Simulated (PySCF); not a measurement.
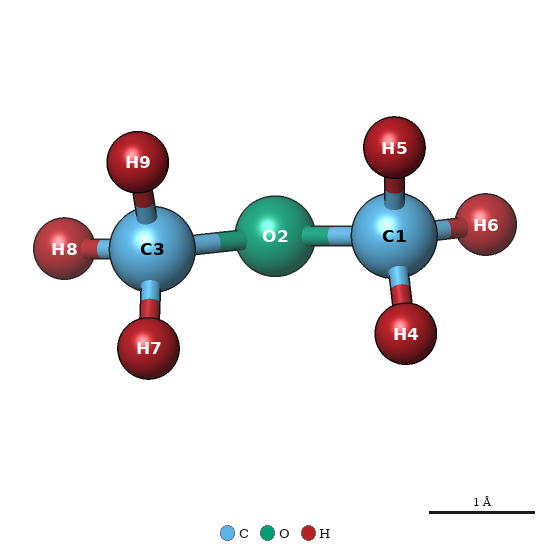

The atoms are numbered. The computed structure is the end point of a PBE0-D3(BJ)/def2-SVP optimisation. No frequency run is at hand to confirm it as a minimum.

What are the angles C1–O2–C3, O2–C1–H6, O2–C1–H4?

| angle | degrees |
| --- | --- |
| C1–O2–C3 | 113.2 |
| O2–C1–H6 | 108.1 |
| O2–C1–H4 | 112.2 |

Run time: the PBE0-D3(BJ)/def2-SVP geometry optimisation behind this (9 atoms in its input) took 7.5 s of wall time on one thread (processor not recorded).
